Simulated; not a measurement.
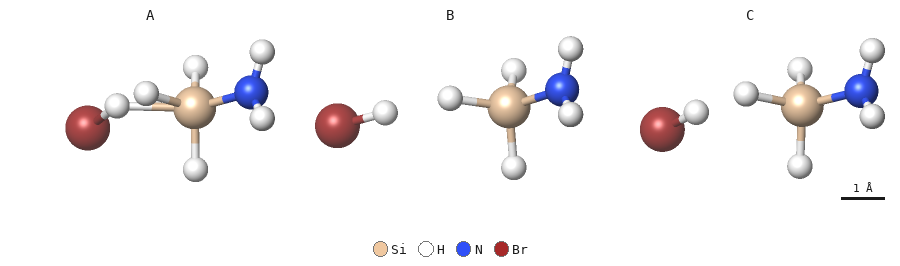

3 geometries from one relaxation of SiNH$_{6}$Br (started from a transition state, displaced along its imaginary mode), in shuffled order. The picture is a ball-and-stick view, seen at a tilt.

Computed with RKS PBE0-D4/def2-TZVP. Settings: force threshold 0.005 eV/Å; at most 200 steps.

Put them in the order of the run, from the start to the converged end.

A, C, B. They are steps 0, 4, 22, at +0.782 eV, +0.048 eV relative to the last. The energy falls by 0.782 eV in 19 accepted moves (22 points after the start). Largest force component: 1.5 eV/Å at the start, 0.0031 eV/Å at the end. The line search rejected the trial steps at points 6, 8, 16 of the run, counted from 0. The largest move after the best rigid fit is that of the Br atom, 1.20 Å. Largest moves by element: Br 1.20 Å, H 0.89 Å, Si 0.34 Å, N 0.32 Å. Among the contacts that change: Br–Si 2.879 → 4.260 Å, H–Si 1.840 → 2.960 Å, Br–H 1.647 → 1.431 Å, N–Si 1.696 → 1.713 Å. Bond angles that change, for instance: H–Si–N 102.3° → 115.1°, H–Si–H 121.4° → 111.5°, H–N–H 114.0° → 111.1°. Cost: 91 s on 4 threads of Intel Xeon @ 2.50GHz, on a shared host.
